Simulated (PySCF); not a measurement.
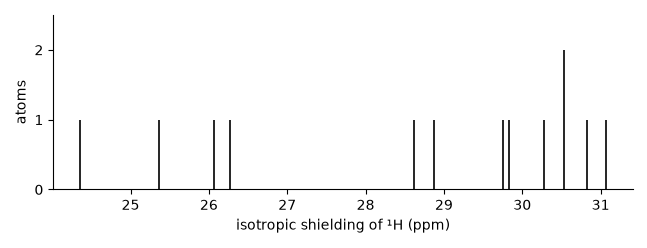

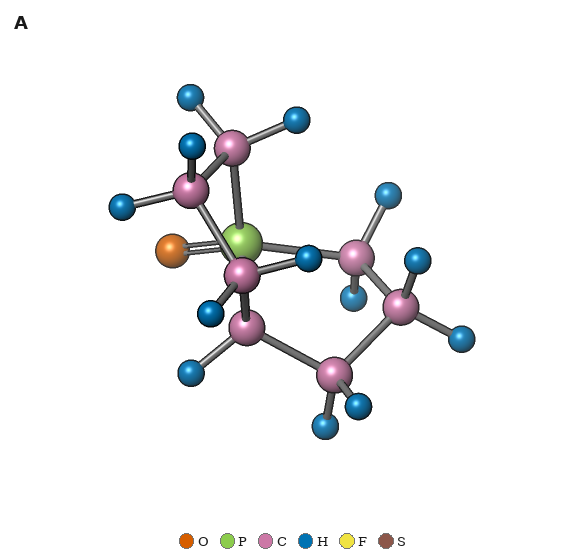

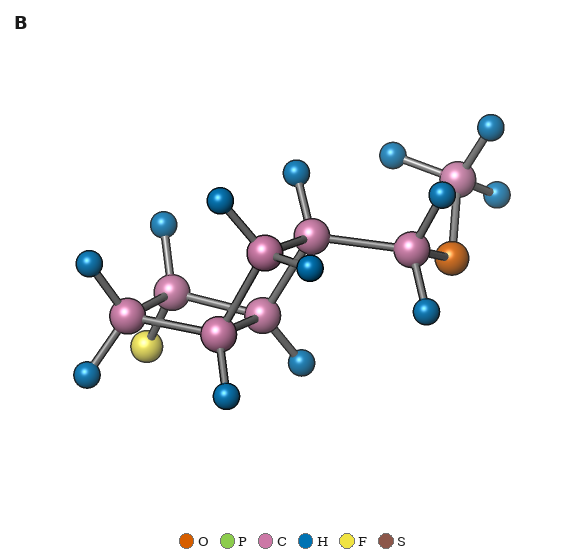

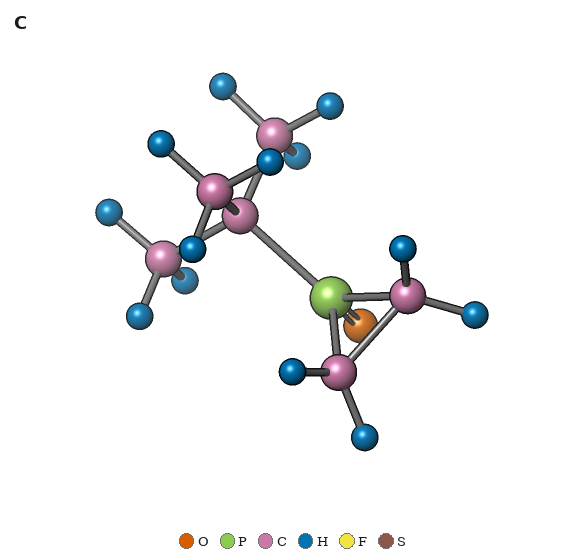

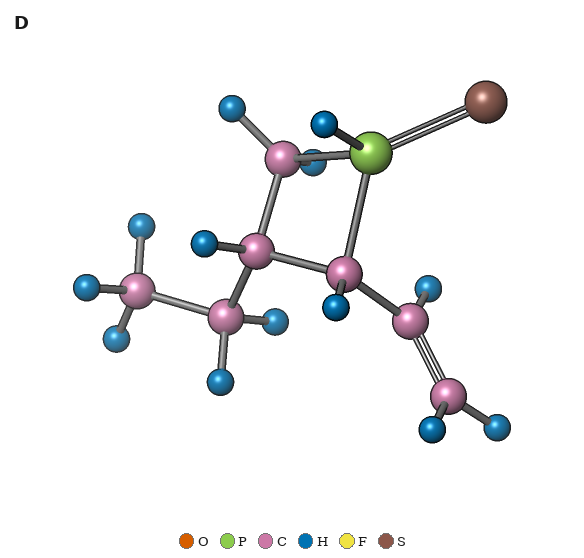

The sticks are computed shieldings of one of the molecules, for one fixed geometry (GFN2-xTB) with near-equal lines merged to their mean. Low shielding means a high chemical shift. Method: GIAO PBE0/pcSseg-1 NMR shielding, non-relativistic, gas phase (PySCF 2.14.0).

**Match the spectrum to a structure.**

D, `C=C[C@@H]1[C@H](CC)C[P@@H]1=S`. Its 13 H atoms give lines at 24.35, 25.36, 26.06, 26.27, 28.61, 28.88, 29.76, 29.83, 30.28, 30.53 (2 atoms), 30.83, 31.07 ppm.

The geometry is semi-empirical. Around P such bond lengths and angles can be off by a tenth of an ångström or more and by several degrees, and values that hang on the shape move with them.

Time and hardware: 4 timed runs behind this (PBE0/pcSseg-1 NMR shielding; inputs of 21 to 23 atoms) needed 41 to 71 s of wall time each, on one thread of Arm Neoverse V1. The hosts were shared with other jobs, which can slow a run.
